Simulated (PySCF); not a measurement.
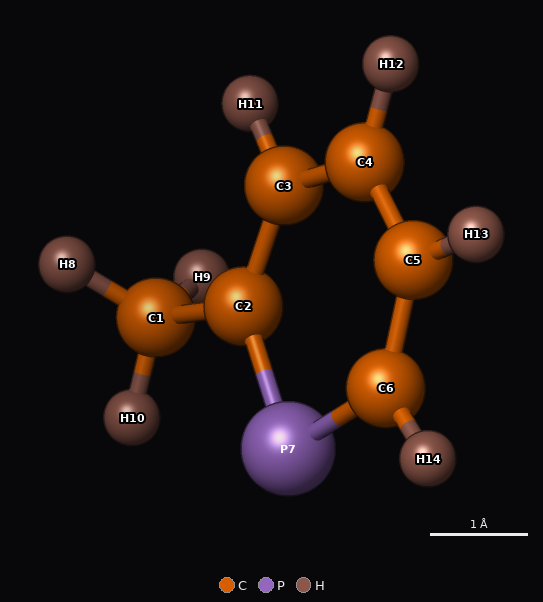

Fig. 1: The structure (ball-and-stick view, seen at a tilt; atoms are numbered from 1 in the order of the input). Bond lengths as drawn: C–C 1.38 to 1.50 Å, C–H 1.08 to 1.09 Å and C–P 1.73 to 1.75 Å.

Spin–spin coupling calculation of C6H7P

C6H7P, SMILES Cc1ccccp1, computed with PBE0/pcSseg-1 indirect spin-spin coupling, non-relativistic, gas phase (PySCF 2.14.0).

Some settings of this run were made unusual or wrong on purpose. The geometry comes from this level: GFN2-xTB. Figures and captions count atoms from 1; the log counts them from 0 in places.

Input file
```
{"job": {"kind": "j", "xc": "PBE0", "basis": "pcSseg-1", "scf": {"guess": "random", "max_cycle": 87}}, "charge": 0, "multiplicity": 1}
C      2.301122    -0.299008     0.221758
C      0.802630    -0.250783     0.122975
C      0.197519     0.920857    -0.295448
C     -1.169861     1.095441    -0.425538
C     -2.081158     0.090204    -0.143122
C     -1.706694    -1.163679     0.288301
P     -0.078329    -1.696157     0.550083
H      2.754872    -0.093836    -0.747778
H      2.661342     0.453761     0.922894
H      2.635535    -1.277237     0.561218
H      0.842103     1.758290    -0.536699
H     -1.541225     2.053926    -0.760287
H     -3.135716     0.301377    -0.267441
H     -2.482818    -1.893629     0.486921
```

The first line tells a small driver script what to run in PySCF; the rest is the geometry in Å.

Launch command:
```bash
OMP_NUM_THREADS=1 python <driver script> task.json out
```

The program's output
```
start from random orthonormal orbitals
final grid: 116784 points
cycle   1  E = -430.4928090106  dE = -3.069e+02  |g| = 2.739e+01  |ddm| = 4.283e+02
cycle   2  E = -364.1242240131  dE =  6.637e+01  |g| = 1.622e+01  |ddm| = 4.701e+01
cycle   3  E = -456.6386368465  dE = -9.251e+01  |g| = 1.982e+01  |ddm| = 4.748e+01
cycle   4  E = -517.1218008447  dE = -6.048e+01  |g| = 1.345e+01  |ddm| = 1.870e+01
cycle   5  E = -552.4156979408  dE = -3.529e+01  |g| = 8.738e+00  |ddm| = 2.614e+01
cycle   6  E = -518.5972984612  dE =  3.382e+01  |g| = 1.136e+01  |ddm| = 3.548e+01
cycle   7  E = -566.7693583748  dE = -4.817e+01  |g| = 4.130e+00  |ddm| = 2.904e+01
cycle   8  E = -544.3524999474  dE =  2.242e+01  |g| = 8.005e+00  |ddm| = 3.758e+01
cycle   9  E = -573.1676196791  dE = -2.882e+01  |g| = 1.390e+00  |ddm| = 3.751e+01
cycle  10  E = -573.5608141799  dE = -3.932e-01  |g| = 7.907e-01  |ddm| = 1.810e+00
cycle  11  E = -573.7208322598  dE = -1.600e-01  |g| = 2.234e-01  |ddm| = 1.004e+00
cycle  12  E = -573.7336711717  dE = -1.284e-02  |g| = 1.264e-01  |ddm| = 4.239e-01
cycle  13  E = -573.7378837971  dE = -4.213e-03  |g| = 2.790e-02  |ddm| = 1.580e-01
cycle  14  E = -573.7380542268  dE = -1.704e-04  |g| = 9.972e-03  |ddm| = 3.310e-02
cycle  15  E = -573.7380786951  dE = -2.447e-05  |g| = 3.946e-03  |ddm| = 1.431e-02
cycle  16  E = -573.7380827302  dE = -4.035e-06  |g| = 8.504e-04  |ddm| = 4.449e-03
cycle  17  E = -573.7380828907  dE = -1.606e-07  |g| = 4.707e-04  |ddm| = 1.366e-03
cycle  18  E = -573.7380829539  dE = -6.316e-08  |g| = 8.273e-05  |ddm| = 6.291e-04
cycle  19  E = -573.7380829559  dE = -2.012e-09  |g| = 2.887e-05  |ddm| = 1.404e-04
cycle  20  E = -573.7380829562  dE = -2.645e-10  |g| = 7.741e-06  |ddm| = 4.840e-05
converged SCF energy = -573.7380829562

Indirect spin-spin couplings (Hz)
  i      j    bonds     total        FC       PSO       DSO        SD
  0 C    1 C    1     55.137    56.022    -1.124     0.239         -
  0 C    2 C    2     -0.497    -0.233    -0.267     0.003         -
  0 C    3 C    3      4.324     4.215     0.175    -0.067         -
  0 C    4 C    4     -1.662    -1.595    -0.004    -0.063         -
  0 C    5 C    3      5.472     5.595    -0.047    -0.077         -
  0 C    6 P    2     34.782    36.119    -1.405    -0.010     0.078
  0 C    7 H    1    140.527   138.499     1.340     0.687         -
  0 C    8 H    1    140.517   138.489     1.341     0.687         -
  0 C    9 H    1    141.140   139.194     1.244     0.702         -
  0 C   10 H    3      5.672     5.694    -0.125     0.104         -
  0 C   12 H    5      0.936     1.014     0.237    -0.316         -
  0 C   13 H    4      0.728     0.839     0.246    -0.357         -
  1 C    2 C    1     80.086    86.851    -7.046     0.282         -
  1 C    3 C    2     -5.047    -5.381     0.326     0.007         -
  1 C    4 C    3     13.812    13.138     0.652     0.022         -
  1 C    5 C    2     -6.736    -6.332    -0.428     0.025         -
  1 C    6 P    1    -18.382    15.454   -41.839     0.261     7.742
  1 C    7 H    2     -8.218    -8.253     0.053    -0.018         -
  1 C    8 H    2     -8.239    -8.275     0.053    -0.017         -
  1 C    9 H    2     -4.162    -3.886    -0.265    -0.011         -
  1 C   10 H    2     -3.678    -2.391    -1.109    -0.179         -
  1 C   11 H    3      8.028     8.135     0.317    -0.423         -
  1 C   12 H    4     -2.716    -2.690     0.332    -0.358         -
  1 C   13 H    3      8.575     8.992     0.033    -0.450         -
  2 C    3 C    1     84.301    90.874    -6.814     0.240         -
  2 C    4 C    2     -5.510    -5.700     0.197    -0.007         -
  2 C    5 C    3     12.337    11.781     0.540     0.016         -
  2 C    6 P    2    -18.720   -14.989     1.583    -0.030    -5.284
  2 C    7 H    3      5.109     5.270    -0.194     0.032         -
  2 C    8 H    3      5.114     5.275    -0.193     0.033         -
  2 C    9 H    3      8.467     8.564     0.322    -0.419         -
  2 C   10 H    1    152.858   151.532     0.349     0.977         -
  2 C   11 H    2     -3.217    -1.972    -0.950    -0.296         -
  2 C   12 H    3      7.368     7.507     0.334    -0.473         -
  2 C   13 H    4     -2.968    -2.896     0.331    -0.403         -
  3 C    4 C    1     82.852    89.250    -6.630     0.233         -
  3 C    5 C    2     -4.782    -5.071     0.297    -0.008         -
  3 C    6 P    3     27.312    13.479     1.804    -0.029    12.058
  3 C    7 H    4     -2.849    -2.806     0.164    -0.207         -
  3 C    8 H    4     -2.857    -2.814     0.163    -0.207         -
  3 C    9 H    4      1.154     1.235     0.244    -0.326         -
  3 C   10 H    2     -3.092    -1.848    -0.966    -0.278         -
  3 C   11 H    1    157.186   155.910     0.394     0.883         -
  3 C   12 H    2     -2.512    -1.304    -0.896    -0.311         -
  3 C   13 H    3      8.198     8.369     0.307    -0.478         -
  4 C    5 C    1     78.286    85.136    -7.089     0.239         -
  4 C    6 P    2    -20.353   -15.502     0.635    -0.043    -5.442
  4 C    7 H    5      2.867     2.961     0.132    -0.226         -
  4 C    8 H    5      2.876     2.969     0.132    -0.225         -
  4 C   10 H    3      7.117     7.255     0.333    -0.471         -
  4 C   11 H    2     -3.204    -1.982    -0.907    -0.315         -
  4 C   12 H    1    156.338   155.068     0.377     0.893         -
  4 C   13 H    2     -5.270    -3.963    -1.015    -0.291         -
  5 C    6 P    1    -19.160    14.306   -40.757     0.215     7.077
  5 C    7 H    4     -1.800    -1.635     0.112    -0.278         -
  5 C    8 H    4     -1.810    -1.645     0.112    -0.277         -
  5 C    9 H    4      0.156     0.387     0.083    -0.314         -
  5 C   10 H    4     -2.205    -2.191     0.375    -0.389         -
  5 C   11 H    3      8.331     8.465     0.340    -0.473         -
  5 C   12 H    2     -3.429    -2.169    -0.956    -0.305         -
  5 C   13 H    1    160.365   159.224     0.214     0.927         -
  6 P    7 H    3     13.305    14.079    -0.325    -0.415    -0.034
  6 P    8 H    3     13.269    14.039    -0.325    -0.413    -0.031
  6 P    9 H    3      8.960    10.866    -1.882     0.260    -0.283
  6 P   10 H    3      4.330     4.838     0.582    -0.677    -0.413
  6 P   11 H    4     -5.425    -4.802     0.336    -0.621    -0.337
  6 P   12 H    3      6.565     7.244     0.316    -0.672    -0.322
  6 P   13 H    2     24.078    32.786    -8.050    -0.363    -0.295
  7 H    8 H    2    -17.607   -17.604     2.491    -2.494         -
  7 H    9 H    2    -13.855   -13.835     2.494    -2.514         -
  7 H   10 H    4     -1.358    -1.503    -0.692     0.836         -
  7 H   11 H    5      0.695     0.824     0.688    -0.817         -
  7 H   12 H    6     -1.448    -1.231     0.850    -1.067         -
  7 H   13 H    5      0.513     0.871     0.898    -1.256         -
  8 H    9 H    2    -13.862   -13.842     2.493    -2.513         -
  8 H   10 H    4     -1.361    -1.505    -0.687     0.830         -
  8 H   11 H    5      0.698     0.826     0.687    -0.816         -
  8 H   12 H    6     -1.451    -1.234     0.849    -1.066         -
  8 H   13 H    5      0.516     0.874     0.897    -1.255         -
  9 H   10 H    4     -0.222    -0.020     1.418    -1.620         -
  9 H   12 H    6     -0.351    -0.056     0.909    -1.203         -
  9 H   13 H    5     -0.204     0.246     0.720    -1.170         -
 10 H   11 H    3      6.771     6.916     0.017    -0.162         -
 10 H   13 H    5      0.674     1.039     1.422    -1.787         -
 11 H   12 H    3      6.402     6.555     0.119    -0.272         -
 12 H   13 H    3      8.262     8.392     0.067    -0.197         -
```

What the run reported

```tsv
quantity	value
outcome	converged
total energy	−573.738083 hartree
HOMO	−6.98 eV
LUMO	−1.37 eV
dipole moment	1.63 D
hardware	1 CPU thread, shared host
wall time	83 s
peak memory	0.81 GiB
```

What went wrong

Some settings of this run were drawn to be unusual or wrong. It converged; results that depend on the unusual settings are not reference values.

Hardware: one thread of Intel Xeon at 2.5 GHz. The machine was shared with other jobs.
